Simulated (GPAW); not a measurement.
# CO in line between two Pt chains: current against bias, fitted and tested on a withheld row

System: CO in line between two Pt chains, 16 Pt, 1 C and 1 O in the cell. Cell as run: a = 9.000, b = 9.000, c = 40.681 Å, angles 90.0, 90.0, 90.0°, 18 atoms. From the study “Geometry or basis: what sets the conductance of CO in line between two Pt chains”.

Method: GPAW LCAO, PAW setups; relaxation of the junction within the symmetry of its start, lead ends held; GPAW LCAO, PAW setups; Landauer transmission from Green's functions with principal layers (ASE), zero bias (GPAW 26.7.0). Settings shared by all rows: DZP basis, PBE, grid spacing 0.18 Å, smearing width 0.1 eV, energies (-2, 2, 0.025) eV, broadening 0.0001 eV, 1×1×2 SCF mesh, 10 k-points along the leads, period 12 Å, temperature 300 K. The leads kept an estimated spacing and the cell its length, so the junction may be under some tension or compression. The geometry comes from the orbital basis, which tends to overbind, and kept the symmetry of the start, so a structure of lower symmetry may lie lower. The run had no spin polarisation, so a magnetic state, which chains and small molecules with open shells often have, wasn't tested. Spin-orbit coupling is left out, which matters for the heavy atoms here. The currents use the zero-bias T(E) throughout, which holds only while the bias is small against the distance to the nearest feature.

Current through one cell, from the zero-bias transmission. not self-consistent under bias; the bias window is split evenly.

Results; the value marked ? is withheld:

| bias (V) | current (μA) |
| --- | --- |
| 0.1 | 10.0 |
| 0.2 | 19.8 |
| 0.5 | ? |
| 1 | 85.7 |
| 1.5 | 111.3 |
| 2 | 129.8 |

**Question.** Choose a law, fit it, and give the withheld current (bias = 0.5 V).

**Law.** With a transmission fixed at zero bias and a window split evenly, the current is odd in the bias: the first term is the conductance and the next ones follow the change of the transmission across the window. In symbols, I = c1 V + c3 V³ + c5 V⁵, with current in μA.

**Fit.** Least squares on 5 rows gives c1 = 98.3, c3 = -13.803 and c5 = 1.3638.

| bias (V) | computed | fit | computed − fit |
| --- | --- | --- | --- |
| 0.1 | 10.0 | 9.82 | 0.18 |
| 0.2 | 19.8 | 19.55 | 0.25 |
| 1 | 85.7 | 85.86 | -0.16 |
| 1.5 | 111.3 | 111.22 | 0.08 |
| 2 | 129.8 | 129.82 | -0.02 |

In this fit the linear term is a conductance of 1.27 G₀ (G₀ = 77.48 μS).

**Prediction.** At bias = 0.5 V the law predicts 47.47 μA. The computed value is 47.9 μA, 0.43 above the prediction (0.9 % of it). The row lies between fitted rows, so this is an interpolation. The miss is 2.7 times the rms residual of the fit, 0.16.

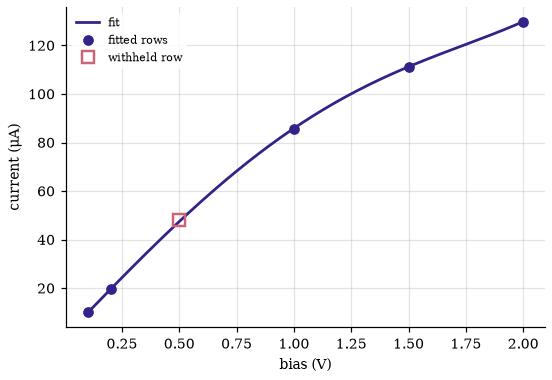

The rows, the fitted law and the withheld row.

Run time: 6.4 min on 1 thread of Arm Neoverse V1, shared host (GPAW, transmission, PBE, LCAO, Pt16CO, 18 atoms, k-mesh 1×1×2, basis dzp, transverse mesh 1×1).

[Hosts, paths, dates, database ids (printed as entryN), source tags and the programs' standing remarks are cut or masked in the printed files.]
